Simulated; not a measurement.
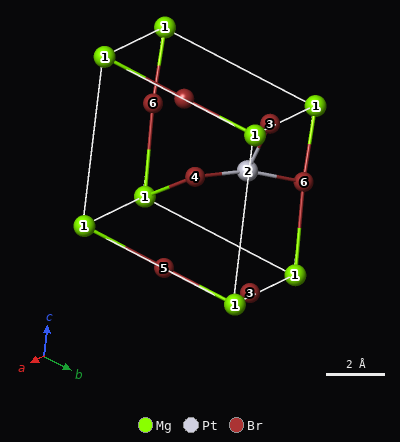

The input geometry (ball-and-stick view of the cell of the calculation, set on other vectors, seen slightly off an axis; atoms are numbered from 1 in the order of the input).

**Geometry relaxation, with input and output: MgPtBr$_{4}$ (part 1 of 3)**

- system: MgPtBr$_{4}$ (P1, 6 atoms in the cell)
- method: DFT, PBEsol, plane waves, PAW, no spin polarisation

The structure was built on a prototype by a generator; it need not be a known phase. Figures and captions count atoms from 1; the log counts them from 0 in places.

## Input
```yaml
crystal:
  lattice:
    - [-3.4353422073, 3.4381864748, 3.488060179]
    - [3.4200637591, -3.452755232, 3.4873512047]
    - [3.492465879, 3.5098789037, -3.5026142227]
  atoms:
    - { symbol: Mg, position: [0.0065230472, 0.0073370221, -0.0117340399] }
    - { symbol: Pt, position: [0.1919521331, 0.7223548221, 0.4667214012] }
    - { symbol: Br, position: [-0.0241782913, 0.6050071362, 0.0304674118] }
    - { symbol: Br, position: [0.0568792296, 1.0311756609, 0.5878650001] }
    - { symbol: Br, position: [0.536061168, 0.952248004, 1.0190597112] }
    - { symbol: Br, position: [0.4464188094, 0.5075213087, 0.4235351886] }
kpoints:
  mp_grid: { grid: [4, 4, 4] }
hamiltonian:
  xc: pbesol
scf:
  occupations: { method: fermi_dirac, width: 0.05 }
relax:
  f_tol: 0.01
  cell: {}
  max_steps: 120
output:
  write_density: true
  write_potential: true
  elf: true
  volumetric_format: npy
```

Launch command:
```bash
dft run input.yaml --threads 2 --pin off --max-ram 2211MiB --backend cpu --events-out ev --progress --plain --runs-dir out
```

## Output
```
Engine: dft, aarch64-unknown-linux-gnu
Pseudopotentials: kind: paw
Pseudopotential: Mg, paw, valence charge 10, recommended cutoff 420 eV (normal), Mg.paw
Pseudopotential: Pt, paw, valence charge 18, recommended cutoff 420 eV (normal), Pt.paw
Pseudopotential: Br, paw, valence charge 7, recommended cutoff 420 eV (normal), Br.paw
Functional definition: PBEsol
  exchange = pbesol_x
  correlation = pbesol_c
Crystal: 6 atoms, lattice volume = 167.497 Å³
Basis set: ecut = 420 eV, 3277 PW (Γ), exchange–correlation on 80×80×90 points (8 copies of the dense FFT grid, shifted against one another)
Bands: 34, of which v1, the nominal top of the filled ones, is band 28 counted from 1 (27 counted from 0)
Symmetry: 1 space group operations
Space group: P1 (ITA 1), of the structure as read, at distance tolerance 5.5e-5 Å
k-points: 36 of 64 (time reversal used)
Non-local potential: Mg, projectors of the file, l = 0: 3, l = 1: 2, l = 2: 1
Non-local potential: Pt, projectors of the file, l = 0: 3, l = 1: 2, l = 2: 2, l = 3: 1
Non-local potential: Br, projectors of the file, l = 0: 2, l = 1: 2, l = 2: 2
PAW form: soft (Blöchl's): semilocal exchange-correlation on the pseudo side does not see the compensation charge
PAW frozen core: Mg, regenerated for the run's functional, and the local potential with it (the file was generated under x = pbe(κ = 0.804, μ = 0.2195149727645171), c = pbe(β = 0.06672455060314922))
PAW frozen core: Pt, regenerated for the run's functional, and the local potential with it (the file was generated under x = pbe(κ = 0.804, μ = 0.2195149727645171), c = pbe(β = 0.06672455060314922))
PAW frozen core: Br, regenerated for the run's functional, and the local potential with it (the file was generated under x = pbe(κ = 0.804, μ = 0.2195149727645171), c = pbe(β = 0.06672455060314922))
PAW one-centre angular grid: Mg, 110 points (default); XC on 64 Gauss nodes
PAW one-centre angular grid: Pt, 590 points (default); XC on 64 Gauss nodes
PAW one-centre angular grid: Br, 110 points (default); XC on 64 Gauss nodes
Initial density: superposition of atomic densities (neutral atoms: chi_scale 0, normalization atom), corrected by the library's trained network
Initial wavefunctions: pseudopotential atomic-orbital guess
Functional: x = pbesol(κ = 0.804, μ = 0.12345679012345678), c = pbesol(β = 0.046)
SCF iter   1: F=—  HF=-25244.817099 eV  |F-HF|=—  |Δ(HF+E_count)|=         —  Δρ=2.89e-3  dr2=1.20e-2  ethr=1.77e-3  ⟨swp⟩=7.9  Hψ=6118  notcnv=0  defer=14
preconditioner: auto → Resta (q_TF=auto, 2.273 Å⁻¹)  ε∞=4.4  [insulator: Δε(μ)=1.139 eV  Ē_g=9.825 eV  σ=0.050 eV  W_gap=1.00  n_scr=42 (ndim 8)  ℏωp=18.1 eV  f_vac=0.079  D(μ)=0.00/eV (n_scr^D=0)  ε∞_Penn≈4.4]
SCF iter   2: F=—  HF=-25244.819055 eV  |F-HF|=—  |Δ(HF+E_count)|=   1.96e-3  Δρ=1.58e-3  dr2=3.59e-3  ethr=2.14e-5  ⟨swp⟩=2.8  Hψ=2867  notcnv=0  defer=28
SCF iter   3: F=—  HF=-25244.818829 eV  |F-HF|=—  |Δ(HF+E_count)|=   2.26e-4  Δρ=3.43e-4  dr2=1.84e-4  ethr=6.41e-6  ⟨swp⟩=2.0  Hψ=1753  notcnv=0  defer=28
SCF iter   4: F=—  HF=-25244.818848 eV  |F-HF|=—  |Δ(HF+E_count)|=   1.94e-5  Δρ=1.45e-4  dr2=4.89e-5  ethr=3.28e-7  ⟨swp⟩=2.0  Hψ=2113  notcnv=0  defer=28
SCF iter   5: F=—  HF=-25244.818957 eV  |F-HF|=—  |Δ(HF+E_count)|=   1.09e-4  Δρ=7.43e-5  dr2=1.46e-5  ethr=8.73e-8  ⟨swp⟩=2.0  Hψ=1766  notcnv=0  defer=30
SCF iter   6: F=—  HF=-25244.818960 eV  |F-HF|=—  |Δ(HF+E_count)|=   2.52e-6  Δρ=1.84e-5  dr2=9.98e-7  ethr=2.61e-8  ⟨swp⟩=2.1  Hψ=1783  notcnv=0  defer=30
SCF iter   7: F=-25244.818961 eV  HF=-25244.818961 eV  |F-HF|=1.18e-7  |Δ(HF+E_count)|=   1.17e-6  Δρ=5.32e-6  dr2=9.66e-8  ethr=1.79e-10  ⟨swp⟩=8.4  Hψ=9463  notcnv=0
SCF 1 converged in 7 iterations: F = -25244.818961 eV  dr2 = 9.66e-8
  greatest PAW one-centre occupation: 1.000 electrons in one spin orbital (limit 2), on the Mg atom at site 0 (counted from 0), in its partial waves of l = 0
relax step   1: F+E_penalty+E_count = -25244.81896094 eV  Δ(F+E_penalty+E_count) = +0.000e0 eV  max|allowed force component| = 3.991e0 eV/Å  Δτ_max = 0.0000 Å  P = +4.477 GPa  Ω = 167.497 Å³  (7 SCF iters, dr2 threshold 1.00e-7 eV, accepted)
Crystal: 6 atoms, lattice volume = 168.772 Å³
Basis set: ecut = 420 eV, 3307 PW (Γ), exchange–correlation on 80×80×90 points (8 copies of the dense FFT grid, shifted against one another)
Initial density: handed on by an earlier stage of this run
Initial wavefunctions: those handed on with the density
iter 1 solved again at ethr=6.59e-4 eV; its pass at ethr=3.10e-3 eV (dr2=3.69e-1 eV) is discarded
SCF iter   1: F=—  HF=-25246.174141 eV  |F-HF|=—  |Δ(HF+E_count)|=         —  Δρ=2.59e-2  dr2=3.75e-1  ethr=6.59e-4  ⟨swp⟩=1.8  Hψ=6545  notcnv=0
preconditioner: auto → Resta (q_TF=auto, 2.270 Å⁻¹)  ε∞=4.5  [insulator: Δε(μ)=1.627 eV  Ē_g=9.688 eV  σ=0.050 eV  W_gap=1.00  n_scr=42 (ndim 8)  ℏωp=18.1 eV  f_vac=0.067  D(μ)=0.00/eV (n_scr^D=0)  ε∞_Penn≈4.5]
SCF iter   2: F=—  HF=-25246.079582 eV  |F-HF|=—  |Δ(HF+E_count)|=   9.46e-2  Δρ=1.27e-2  dr2=8.02e-2  ethr=6.59e-4  ⟨swp⟩=2.1  Hψ=1646  notcnv=0
SCF iter   3: F=—  HF=-25246.062301 eV  |F-HF|=—  |Δ(HF+E_count)|=   1.73e-2  Δρ=1.88e-3  dr2=6.79e-3  ethr=1.43e-4  ⟨swp⟩=2.0  Hψ=2386  notcnv=0  defer=2
SCF iter   4: F=—  HF=-25246.061559 eV  |F-HF|=—  |Δ(HF+E_count)|=   7.43e-4  Δρ=8.06e-4  dr2=1.35e-3  ethr=1.21e-5  ⟨swp⟩=2.1  Hψ=1842  notcnv=0  defer=2
SCF iter   5: F=—  HF=-25246.061468 eV  |F-HF|=—  |Δ(HF+E_count)|=   9.08e-5  Δρ=2.57e-4  dr2=1.55e-4  ethr=2.42e-6  ⟨swp⟩=2.2  Hψ=1721  notcnv=0  defer=2
SCF iter   6: F=—  HF=-25246.061593 eV  |F-HF|=—  |Δ(HF+E_count)|=   1.25e-4  Δρ=6.89e-5  dr2=1.45e-5  ethr=2.76e-7  ⟨swp⟩=2.6  Hψ=1893  notcnv=0  defer=2
SCF iter   7: F=—  HF=-25246.061597 eV  |F-HF|=—  |Δ(HF+E_count)|=   4.53e-6  Δρ=1.54e-5  dr2=6.38e-7  ethr=2.59e-8  ⟨swp⟩=2.0  Hψ=1734  notcnv=0  defer=2
SCF iter   8: F=-25246.061598 eV  HF=-25246.061598 eV  |F-HF|=4.32e-8  |Δ(HF+E_count)|=   7.02e-7  Δρ=3.45e-6  dr2=3.11e-8  ethr=1.07e-9  ⟨swp⟩=10.0  Hψ=9174  notcnv=0
SCF 2 converged in 8 iterations: F = -25246.061598 eV  dr2 = 3.11e-8
relax step   2: F+E_penalty+E_count = -25246.06159789 eV  Δ(F+E_penalty+E_count) = -1.243e0 eV  max|allowed force component| = 7.462e-1 eV/Å  Δτ_max = 0.1942 Å  P = -0.462 GPa  Ω = 168.772 Å³  energy of the carried Pulay correction = -1.757e-4 eV  (8 SCF iters, dr2 threshold 6.00e-7 eV, accepted)
Crystal: 6 atoms, lattice volume = 167.161 Å³
Basis set: ecut = 420 eV, 3261 PW (Γ), exchange–correlation on 80×80×90 points (8 copies of the dense FFT grid, shifted against one another)
iter 1 solved again at ethr=9.87e-5 eV; its pass at ethr=3.10e-3 eV (dr2=5.53e-2 eV) is discarded
SCF iter   1: F=—  HF=-25246.162980 eV  |F-HF|=—  |Δ(HF+E_count)|=         —  Δρ=9.44e-3  dr2=5.54e-2  ethr=9.87e-5  ⟨swp⟩=2.1  Hψ=6742  notcnv=0
preconditioner: auto → Resta (q_TF=auto, 2.274 Å⁻¹)  ε∞=4.5  [insulator: Δε(μ)=1.729 eV  Ē_g=9.772 eV  σ=0.050 eV  W_gap=1.00  n_scr=42 (ndim 8)  ℏωp=18.2 eV  f_vac=0.063  D(μ)=0.00/eV (n_scr^D=0)  ε∞_Penn≈4.5]
SCF iter   2: F=—  HF=-25246.149482 eV  |F-HF|=—  |Δ(HF+E_count)|=   1.35e-2  Δρ=4.66e-3  dr2=1.36e-2  ethr=9.87e-5  ⟨swp⟩=2.9  Hψ=2281  notcnv=0
SCF iter   3: F=—  HF=-25246.146422 eV  |F-HF|=—  |Δ(HF+E_count)|=   3.06e-3  Δρ=5.69e-4  dr2=5.64e-4  ethr=2.43e-5  ⟨swp⟩=2.0  Hψ=2316  notcnv=0
SCF iter   4: F=—  HF=-25246.146544 eV  |F-HF|=—  |Δ(HF+E_count)|=   1.22e-4  Δρ=3.02e-4  dr2=2.38e-4  ethr=1.01e-6  ⟨swp⟩=2.0  Hψ=2160  notcnv=0
SCF iter   5: F=—  HF=-25246.146518 eV  |F-HF|=—  |Δ(HF+E_count)|=   2.66e-5  Δρ=7.70e-5  dr2=1.26e-5  ethr=4.24e-7  ⟨swp⟩=2.6  Hψ=1957  notcnv=0
SCF iter   6: F=-25246.146526 eV  HF=-25246.146525 eV  |F-HF|=5.89e-7  |Δ(HF+E_count)|=   7.47e-6  Δρ=1.49e-5  dr2=5.77e-7  ethr=1.07e-9  ⟨swp⟩=8.6  Hψ=9654  notcnv=0
SCF 3 converged in 6 iterations: F = -25246.146526 eV  dr2 = 5.77e-7
relax step   3: F+E_penalty+E_count = -25246.14652587 eV  Δ(F+E_penalty+E_count) = -8.493e-2 eV  max|allowed force component| = 4.116e-1 eV/Å  Δτ_max = 0.1069 Å  P = +0.196 GPa  Ω = 167.161 Å³  energy of the carried Pulay correction = +4.649e-5 eV  (6 SCF iters, dr2 threshold 6.00e-7 eV, accepted)
Crystal: 6 atoms, lattice volume = 169.822 Å³
Basis set: ecut = 420 eV, 3319 PW (Γ), exchange–correlation on 80×80×90 points (8 copies of the dense FFT grid, shifted against one another)
iter 1 solved again at ethr=5.13e-5 eV; its pass at ethr=3.10e-3 eV (dr2=2.87e-2 eV) is discarded
SCF iter   1: F=—  HF=-25246.177553 eV  |F-HF|=—  |Δ(HF+E_count)|=         —  Δρ=6.82e-3  dr2=2.89e-2  ethr=5.13e-5  ⟨swp⟩=2.7  Hψ=6620  notcnv=0
preconditioner: auto → Resta (q_TF=auto, 2.268 Å⁻¹)  ε∞=4.4  [insulator: Δε(μ)=1.801 eV  Ē_g=9.773 eV  σ=0.050 eV  W_gap=1.00  n_scr=42 (ndim 8)  ℏωp=18.0 eV  f_vac=0.071  D(μ)=0.00/eV (n_scr^D=0)  ε∞_Penn≈4.4]
SCF iter   2: F=—  HF=-25246.170488 eV  |F-HF|=—  |Δ(HF+E_count)|=   7.06e-3  Δρ=3.39e-3  dr2=7.06e-3  ethr=5.13e-5  ⟨swp⟩=2.7  Hψ=2188  notcnv=0
SCF iter   3: F=—  HF=-25246.168805 eV  |F-HF|=—  |Δ(HF+E_count)|=   1.68e-3  Δρ=4.07e-4  dr2=3.21e-4  ethr=1.26e-5  ⟨swp⟩=2.1  Hψ=2211  notcnv=0
SCF iter   4: F=—  HF=-25246.168901 eV  |F-HF|=—  |Δ(HF+E_count)|=   9.65e-5  Δρ=2.11e-4  dr2=1.10e-4  ethr=5.73e-7  ⟨swp⟩=2.0  Hψ=2160  notcnv=0
SCF iter   5: F=—  HF=-25246.168894 eV  |F-HF|=—  |Δ(HF+E_count)|=   7.21e-6  Δρ=5.28e-5  dr2=8.32e-6  ethr=1.97e-7  ⟨swp⟩=2.3  Hψ=1636  notcnv=0
SCF iter   6: F=—  HF=-25246.168901 eV  |F-HF|=—  |Δ(HF+E_count)|=   7.22e-6  Δρ=1.42e-5  dr2=8.41e-7  ethr=1.49e-8  ⟨swp⟩=2.0  Hψ=1710  notcnv=0
SCF iter   7: F=-25246.168902 eV  HF=-25246.168902 eV  |F-HF|=1.16e-7  |Δ(HF+E_count)|=   1.22e-6  Δρ=4.00e-6  dr2=6.30e-8  ethr=1.07e-9  ⟨swp⟩=10.7  Hψ=9307  notcnv=0
SCF 4 converged in 7 iterations: F = -25246.168902 eV  dr2 = 6.30e-8
relax step   4: F+E_penalty+E_count = -25246.16890235 eV  Δ(F+E_penalty+E_count) = -2.238e-2 eV  max|allowed force component| = 3.711e-2 eV/Å  Δτ_max = 0.0597 Å  P = +0.079 GPa  Ω = 169.822 Å³  energy of the carried Pulay correction = -3.192e-4 eV  (7 SCF iters, dr2 threshold 6.00e-7 eV, accepted)
Crystal: 6 atoms, lattice volume = 170.865 Å³
Basis set: ecut = 420 eV, 3357 PW (Γ), exchange–correlation on 80×80×90 points (8 copies of the dense FFT grid, shifted against one another)
iter 1 solved again at ethr=7.64e-6 eV; its pass at ethr=3.10e-3 eV (dr2=4.28e-3 eV) is discarded
SCF iter   1: F=—  HF=-25246.172230 eV  |F-HF|=—  |Δ(HF+E_count)|=         —  Δρ=2.19e-3  dr2=4.08e-3  ethr=7.64e-6  ⟨swp⟩=2.0  Hψ=6900  notcnv=0
preconditioner: auto → Resta (q_TF=auto, 2.265 Å⁻¹)  ε∞=4.4  [insulator: Δε(μ)=1.787 eV  Ē_g=9.771 eV  σ=0.050 eV  W_gap=1.00  n_scr=42 (ndim 8)  ℏωp=18.0 eV  f_vac=0.074  D(μ)=0.00/eV (n_scr^D=0)  ε∞_Penn≈4.4]
SCF iter   2: F=—  HF=-25246.171614 eV  |F-HF|=—  |Δ(HF+E_count)|=   6.17e-4  Δρ=1.16e-3  dr2=1.10e-3  ethr=7.28e-6  ⟨swp⟩=1.1  Hψ=1293  notcnv=0
SCF iter   3: F=—  HF=-25246.171575 eV  |F-HF|=—  |Δ(HF+E_count)|=   3.88e-5  Δρ=2.24e-4  dr2=1.25e-4  ethr=1.97e-6  ⟨swp⟩=2.1  Hψ=2032  notcnv=0
SCF iter   4: F=—  HF=-25246.171654 eV  |F-HF|=—  |Δ(HF+E_count)|=   7.93e-5  Δρ=7.72e-5  dr2=1.18e-5  ethr=2.24e-7  ⟨swp⟩=2.3  Hψ=1859  notcnv=0
SCF iter   5: F=—  HF=-25246.171657 eV  |F-HF|=—  |Δ(HF+E_count)|=   2.78e-6  Δρ=2.13e-5  dr2=1.19e-6  ethr=2.10e-8  ⟨swp⟩=2.0  Hψ=1834  notcnv=0
SCF iter   6: F=-25246.171657 eV  HF=-25246.171657 eV  |F-HF|=6.38e-8  |Δ(HF+E_count)|=   2.96e-7  Δρ=5.42e-6  dr2=9.60e-8  ethr=2.50e-10  ⟨swp⟩=8.0  Hψ=9299  notcnv=0
SCF 5 converged in 6 iterations: F = -25246.171657 eV  dr2 = 9.60e-8
relax step   5: F+E_penalty+E_count = -25246.17165721 eV  Δ(F+E_penalty+E_count) = -2.755e-3 eV  max|allowed force component| = 8.345e-3 eV/Å  Δτ_max = 0.0279 Å  P = +0.049 GPa  Ω = 170.865 Å³  energy of the carried Pulay correction = -4.612e-4 eV  (6 SCF iters, dr2 threshold 1.40e-7 eV, accepted)
Crystal: 6 atoms, lattice volume = 171.751 Å³
Basis set: ecut = 420 eV, 3375 PW (Γ), exchange–correlation on 80×80×90 points (8 copies of the dense FFT grid, shifted against one another)
iter 1 solved again at ethr=2.59e-6 eV; its pass at ethr=3.10e-3 eV (dr2=1.45e-3 eV) is discarded
```

Time and hardware: the PBEsol relaxation behind this (6 atoms in its input) needed 67 s of wall time on 2 threads of Arm Neoverse V2, with a peak memory of 0.51 GiB. The host was shared, so the time is rough. The program was a development build.
